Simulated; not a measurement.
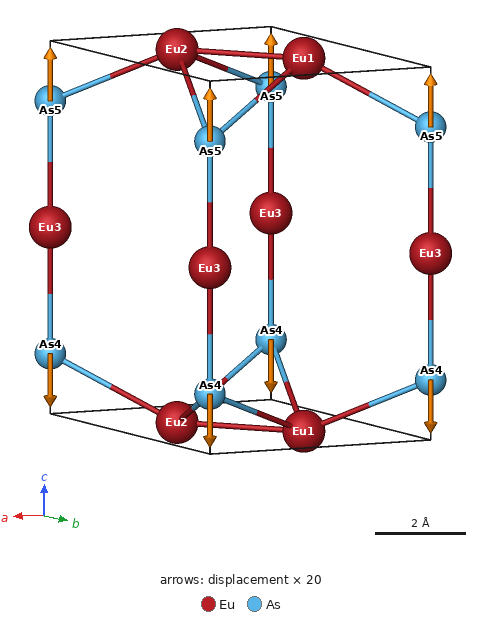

A relaxation of a crystal of Eu3As2 (a generated structure, set up in P6/mmm). The starting structure is drawn; orange arrows show the displacements (the part carried along by the change of the cell is left out), 20 times their true length.

A ball-and-stick model of the cell of the calculation, seen from a free direction.

Level of theory: DFT PBE, scalar-relativistic, plane waves, PAW.

The input:
```yaml
crystal:
  lattice:
    - [5.0699189024, 0.0, 0.0]
    - [-2.5349594512, 4.3906785646, 0.0]
    - [0.0, 0.0, 8.5633692202]
  atoms:
    - { symbol: Eu, position: [0.3333333333, 0.6666666667, 0.0], spin: -7.55 }
    - { symbol: Eu, position: [0.6666666667, 0.3333333333, 0.0], spin: -7.55 }
    - { symbol: Eu, position: [0.0, 0.0, 0.5], spin: 7.56 }
    - { symbol: As, position: [0.0, 0.0, 0.1609357177] }
    - { symbol: As, position: [0.0, 0.0, 0.8390642823] }
basis:
  ecutwfc: 420
kpoints:
  mp_grid: { grid: [12, 12, 6] }
hamiltonian:
  xc: pbe
scf:
  occupations: { method: gaussian, width: 0.1 }
output:
  forces: true
  stress: true
  eigenvalues: true
  populations: true
magnetization:
  spin_polarized: true
relax:
  adjacent_minimum: "off"
  f_tol: 0.01
  max_steps: 80
  cell: { stress_tol: 0.05 }
```

Command:
```bash
dft run input.yaml --threads 1 --pin off --max-ram 2560MiB --backend cpu --events-out ev --progress --plain --runs-dir out
```

Q: Atoms of which element are displaced furthest, and by how much?

A: Arsenic: up to 0.062 Å, against 0.000 Å for europium.

Q: What did the optimiser do to the structure, and how much energy did it gain?

A: Over 4 accepted moves (5 points after the start) the energy falls by 3.8 meV per atom. Largest force component: 0.25 eV/Å at the start, 0.00079 eV/Å at the end. Pressure: −0.10 GPa at the start and 0.00 GPa at the end. At 1 point the geometry stayed and the basis and grid were re-selected for the new cell (energy shift of less than 0.05 meV per atom at most each time). The largest moves relative to the cell, 0.062 Å, are those of As4 and As5. As4 goes along −c. Eu stays in place. Cell: a = b 5.070 → 5.114 Å (+0.9 %), c 8.563 → 8.434 Å (−1.5 %). Volume +0.2 %. Some distances before and after: As4–As5 2.756 → 2.590 Å, Eu1–Eu2 2.927 → 2.953 Å, Eu3–As4 2.904 → 2.922 Å, Eu1–As4 3.235 → 3.224 Å. The space group stays P6/mmm (No. 191). The run may lie on a higher electronic state than the lowest, so the end point isn't shown to be the ground-state structure. Cost: 3.8 min on 1 thread of AMD EPYC 9R45 96-Core Processor (Zen 5), with other jobs on the host, peak memory 1.5 GiB.

Limits of the set-up: 4f states are treated without a Hubbard U.
